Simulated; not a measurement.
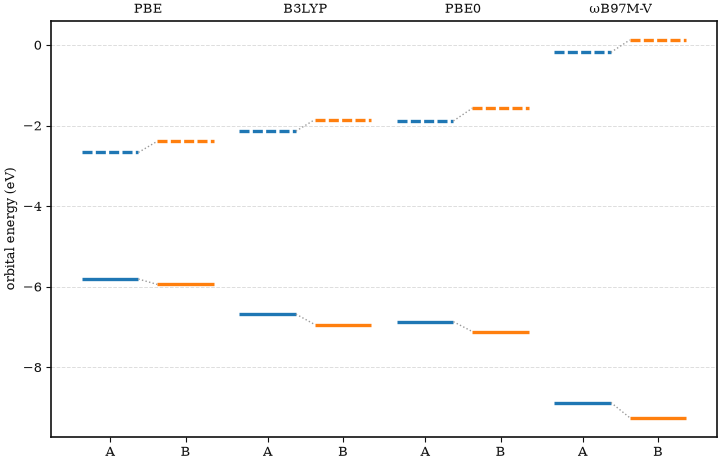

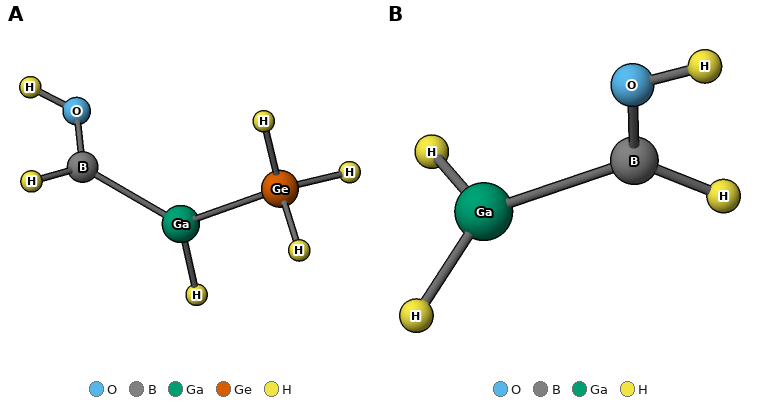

One change: A, GaBGeH₆O (SMILES O[BH][GaH][GeH3]), becomes B, GaBH₄O (SMILES O[BH][GaH2]). GeH₃ on Ga is replaced by H. HOMO (solid) and LUMO (dashed) computed in def2-TZVPP at PBE0-D4/def2-TZVP geometries, both minima by their frequencies, gas phase. Empty levels above zero depend strongly on the basis.

Q: What does the change do to HOMO and LUMO?

A: PBE: the HOMO falls by 0.13 eV, the LUMO rises by 0.28 eV, and the separation goes from 3.14 to 3.55 eV. B3LYP: the HOMO falls by 0.26 eV, the LUMO rises by 0.29 eV, and the separation goes from 4.54 to 5.09 eV. PBE0: the HOMO falls by 0.24 eV, the LUMO rises by 0.32 eV, and the separation goes from 4.98 to 5.54 eV. ωB97M-V: the HOMO falls by 0.38 eV, the LUMO rises by 0.31 eV, and the separation goes from 8.69 to 9.37 eV.

Q: Do the functionals agree on the effect?

A: They agree on the direction for both levels; the HOMO shift lies between −0.38 and −0.13 eV and the LUMO shift between 0.28 and 0.32 eV, while the separations themselves differ by up to 5.8 eV between functionals.

Note: one conformer of each flexible molecule.
